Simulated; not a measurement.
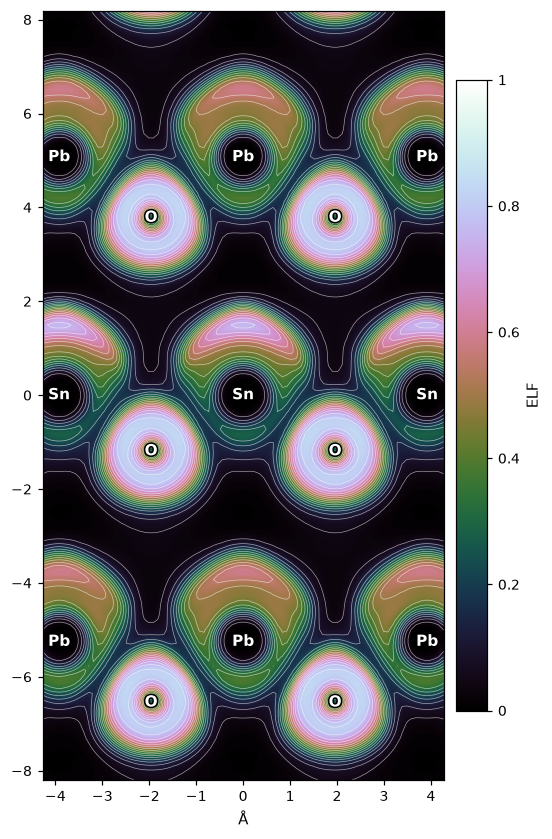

Figure 1: Sn$_{2}$PbO$_{3}$. Electron localisation function on the (010) plane of the conventional cell.

Space group P4mm; a structure generated by program, which may or may not match a known phase.

Level of theory: DFT PBE, scalar-relativistic, plane waves, PAW.

Core electrons are frozen (PAW), and the valence fields are smoothed inside the atomic spheres.

**Read the bonding off the picture.**

Atoms in the plane: Sn, Pb and O.
Pb–O (2.35 Å): the ELF peaks at about 0.85 in the valence shell of O, 0.6 Å from its nucleus, and drops to about 0.20 between the two atoms.
Sn–O (2.29 Å): the ELF peaks at about 0.85 in the valence shell of O, 0.6 Å from its nucleus, and is about 0.20 at the midpoint; no shared electron pair shows on this line.

**Metal or insulator at this level of theory?**

It is gapped, with a Kohn–Sham gap of 0.86 eV on the k-point mesh (the band edges may lie off the mesh, which would make the gap smaller).

Cost: the PBE cell relaxation behind this (12 atoms in its input) took 2 min (wall time) on one thread of AMD EPYC 9B45 (Zen 5), with a peak memory of 0.73 GiB. The host was shared, and the program was a development build.
